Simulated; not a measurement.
# Relaxation around K on the Ga site in GaN

K on the Ga site in GaN, a crystal with space group F4̄3m: charge state −1, in a supercell of 54 atoms whose total spin moment was set to 1 μB. The atoms were relaxed with PBE.

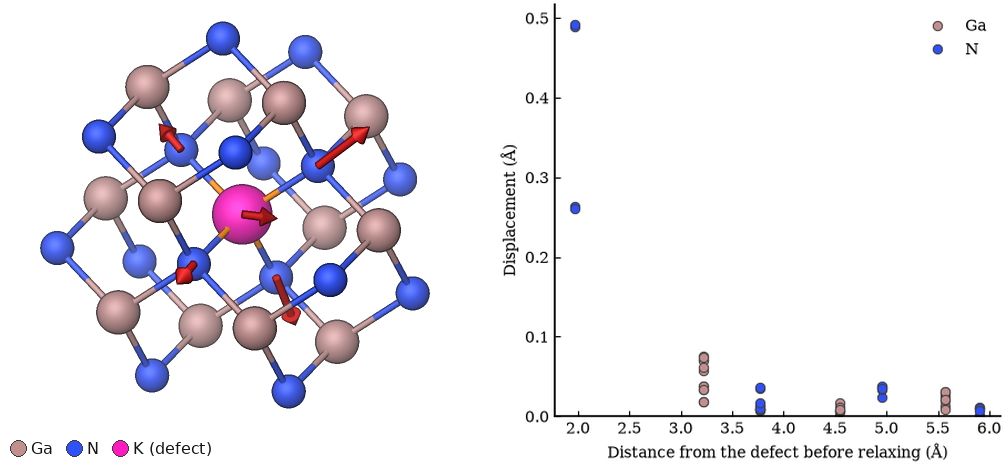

Left: the surroundings of the defect before relaxing, with arrows 3 times as long as the displacements. Right: how far each other atom moves.

The nearest neighbours of the K atom are four N. Their distance from it grows from 1.97 to 2.36 Å on average. K itself leaves the site's centre by 0.25 Å. The largest displacement of another atom is 0.49 Å; beyond 4.8 Å, half the shortest distance between a defect and its periodic image, no atom moves by more than 0.04 Å.

Measured cost: 2.3 min on 4 threads of Arm Neoverse V1, shared host (relaxation of atoms, PBE, spin-polarised, KGa26N27, 54 atoms, charge -1, k-mesh 1×1×1, cutoff 420 eV).
